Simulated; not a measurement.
# ClGeH₅OSi: what the fields show

```xyz
9

O    -1.7658   -0.0687    0.8834
Si   -0.8552    0.9656   -0.6608
Cl    0.1584    2.2011    0.8139
Ge    0.8489   -0.7966   -0.6137
H    -1.0780   -0.3228    1.5223
H    -2.3341    0.5624    1.3495
H     0.5653   -1.9982   -1.5423
H     0.8859   -1.3672    0.8382
H     2.2656   -0.2771   -0.9243
```

Method: RKS PBE0-D4/def2-mTZVP.

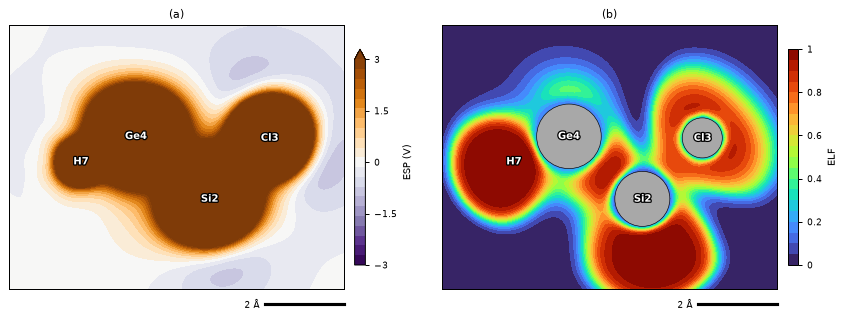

Figure 1. (a) molecular electrostatic potential; (b) ELF on the plane of atoms Cl3, Si2 and Ge4. Grey discs cover the atomic cores in the ELF map.

> Read the bonding off the picture.

The plane passes through Si, Cl, Ge and H nuclei. Si–Cl (2.17 Å): the ELF peaks at about 0.85 between the atoms, as expected for a shared but strongly polarised pair. Si–Ge (2.45 Å): the ELF peaks at about 0.95 between the atoms, as expected for a shared electron pair. Ge–H (1.54 Å): the ELF climbs to about 1 towards the hydrogen. The ELF also peaks beside Si2 and Cl3, away from the bonds: lone-pair regions. In this plane, outside the dense part of the molecule, the potential is most negative (−0.8 V) near Cl3.

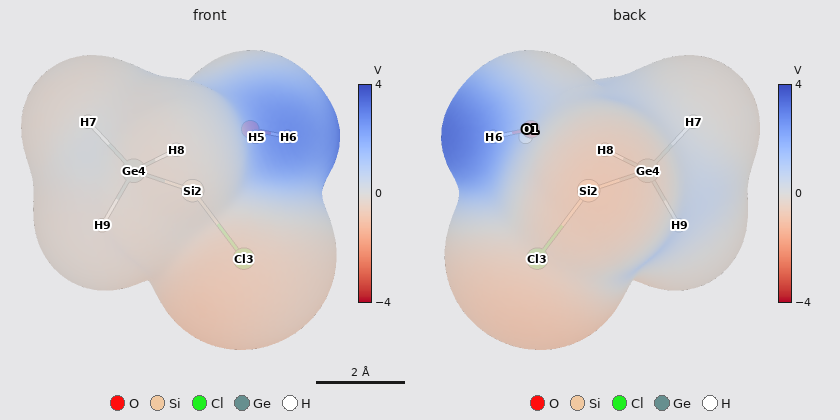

Figure 2. The molecular electrostatic potential painted on the density surface at 0.001 e/bohr³, seen from the front and from behind; the colour scale runs from red (negative) to blue (positive).

> Where is the surface potential most negative and most positive?

The most negative region (about −0.8 V) lies over Si2 and Cl3, the most positive (about +3.1 V) over H6.

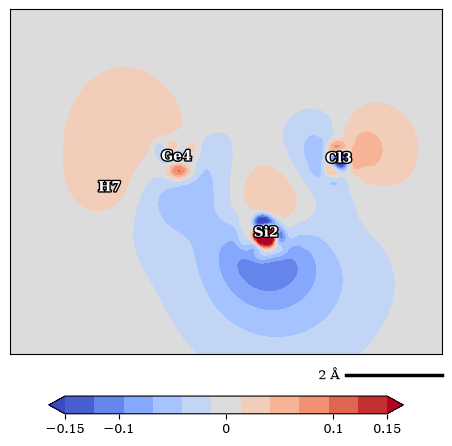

Figure 3. The LUMO on the plane of atoms Cl3, Si2 and Ge4 (values in Å⁻³ᐟ²; the overall sign is arbitrary).

> Where does this orbital lie, and at what energy?

It lies mainly on Si2 (about 55 %), O1 (about 10 %), H6 (about 10 %), Ge4 (about 10 %) and Cl3 (about 5 %). Its energy is −1.38 eV.

Time and hardware: the PBE0-D4/def2-mTZVP relaxation behind this (9 atoms in its input) took 1.8 min of wall time on 2 threads of Intel Xeon Platinum 8375C (Ice Lake), with a peak memory of 0.32 GiB. Launch command: `dft run input.yaml --threads 2 --pin off --max-ram 3072MiB --backend cpu --events-out ev --progress --plain --runs-dir out`. The host was shared with other jobs. The program was a development build.
